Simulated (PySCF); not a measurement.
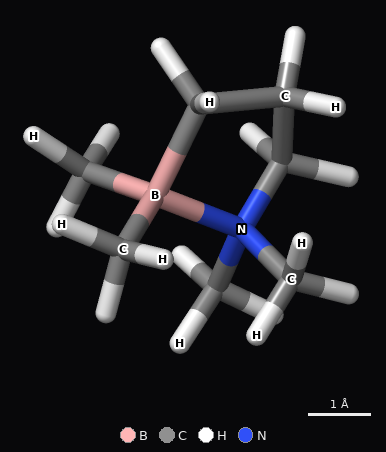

Starting structure of C7H18BN. Style: stick. Shown at a tilt.

The start comes from GFN2-xTB. Its atoms were then displaced at random by about 0.03 Å.

Computed with PySCF 2.14.0, density-fitted response routines, PBE0-D3(BJ)/def2-SVP geometry optimisation, gas phase.

```xyz
27

B     0.6208    0.5049    0.4214
C     0.2137    0.7439    1.9853
H    -0.8939    0.7835    2.2017
H     0.7428    1.7118    2.3232
H     0.6738   -0.0314    2.5863
C     2.1388    0.3910    0.1585
H     2.4808    0.3952   -0.8796
H     2.5802   -0.5335    0.5800
H     2.6863    1.1989    0.7145
C    -0.1515    1.7445   -0.4729
C    -1.4174    1.1316   -1.1386
C    -1.5996   -0.1946   -0.4474
N    -0.3770   -0.7322   -0.2075
C    -0.4391   -1.8601    0.7886
C     0.2974   -1.2968   -1.4111
H    -0.4398    2.6433    0.1351
H     0.5258    2.1873   -1.2759
H    -1.2658    1.0049   -2.2178
H    -2.2799    1.7474   -1.0484
H    -2.1942   -0.0036    0.4992
H    -2.2690   -0.8928   -1.0894
H     0.6341   -2.2675    1.0020
H    -0.9259   -2.6688    0.2697
H    -0.9051   -1.5308    1.6552
H     0.5157   -0.4808   -2.0944
H    -0.3667   -1.9723   -1.8787
H     1.2620   -1.7686   -1.1387
```

Q: Where does the relaxation end?

A: Over 12 geometry steps the energy falls by 1.065 eV. H8 moves most after the best rigid fit: 0.19 Å. Largest moves by element: H 0.19 Å, C 0.11 Å, B 0.09 Å, N 0.09 Å. Some distances before and after: C12–N13 1.357 → 1.482 Å, B1–C6 1.545 → 1.617 Å, B1–C10 1.713 → 1.643 Å, C14–H22 1.168 → 1.098 Å. Bond angles that change, for instance: C6–B1–N13 117.2° → 109.7°, H23–C14–H24 116.0° → 109.3°, N13–C12–H20 113.1° → 106.5°.

Step by step:

| step | E − E(0), eV |
| --- | --- |
| 0 | 0.0000 |
| 1 | -0.9529 |
| 2 | -1.0518 |
| 3 | -1.0634 |
| 4 | -1.0644 |
| 5 | -1.0649 |
| 6 | -1.0651 |
| 7 | -1.0652 |
| 8 | -1.0651 |
| 9 | -1.0652 |
| 10 | -1.0654 |
| 11 | -1.0654 |
| 12 | -1.0654 |

The structure at the end:

```xyz
27

B     0.5705    0.5829    0.4118
C     0.1741    0.7708    1.9755
H    -0.9077    0.8543    2.1860
H     0.6132    1.7267    2.3094
H     0.5853   -0.0032    2.6472
C     2.1587    0.3400    0.2310
H     2.5072    0.2840   -0.8145
H     2.5384   -0.5531    0.7611
H     2.6857    1.1993    0.6801
C    -0.1066    1.7316   -0.5482
C    -1.4206    1.1553   -1.1143
C    -1.6380   -0.1906   -0.4340
N    -0.2974   -0.7747   -0.1948
C    -0.3574   -1.9025    0.7368
C     0.2893   -1.2286   -1.4632
H    -0.3035    2.6431    0.0381
H     0.5570    2.0437   -1.3719
H    -1.3692    1.0183   -2.2069
H    -2.2977    1.7970   -0.9383
H    -2.1000   -0.0535    0.5532
H    -2.2642   -0.8964   -1.0072
H     0.6638   -2.2282    0.9757
H    -0.9143   -2.7445    0.2936
H    -0.8503   -1.5891    1.6634
H     0.4491   -0.3728   -2.1286
H    -0.3777   -1.9569   -1.9532
H     1.2598   -1.6986   -1.2676
```

The end point in the same view:

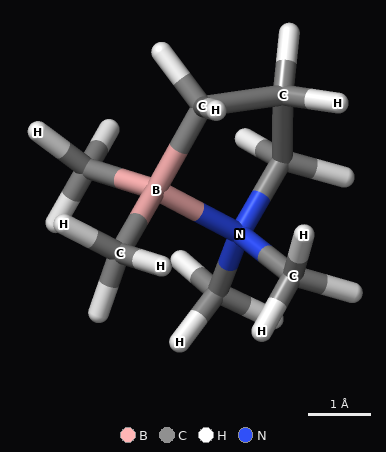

Timing: the PBE0-D3(BJ)/def2-SVP geometry optimisation behind this (27 atoms in its input) took 8.1 min (wall time) on one thread of Arm Neoverse V1, with a peak memory of 1.1 GiB. The host was shared, so the time is rough.
